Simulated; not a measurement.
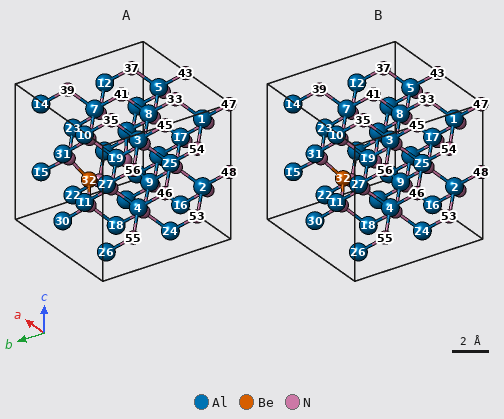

Two geometries of a defect cell of composition Al31BeN32, drawn at one scale. One is the start of a relaxation, the other its converged end. A ball-and-stick model of the cell of the calculation (origin shifted), seen from a free direction.

Method: DFT, HSE06, PAW, plane waves. (plane-wave cutoff 420 eV; k-point mesh 1 × 1 × 1; mesh shifted by (0.25, 0.25, 0.25); collinear spin; atoms relaxed in a fixed cell; force threshold 0.03 eV/Å; at most 80 steps)

> Which geometry has the lower energy?

Structure A is the relaxed one. The largest move is that of an N atom, 0.17 Å along [−1 −1 1]. Largest moves by element: N 0.17 Å, Be 0.15 Å, Al 0.06 Å. The lattice vectors keep their values. Among the contacts that change: Be–N 1.753 → 1.721 Å, Al–N 1.915 → 1.892 Å, Al–N 1.887 → 1.879 Å. Among the angles between lasting bonds that change: N–Al–N 105.7° → 100.2°, N–Al–N 105.2° → 100.0°, Al–N–Be 103.6° → 99.8°. After 4 geometry steps the energy has fallen by 0.165 eV per cell of the calculation. Largest force component: 0.48 eV/Å at the start, 0.012 eV/Å at the end.

Time and hardware: the HSE06 relaxation behind this (64 atoms in its input) needed 20 s (wall time) on one NVIDIA GB200 GPU, with 8 threads of Arm Neoverse V2. The host was shared with other jobs. The program was a development build.
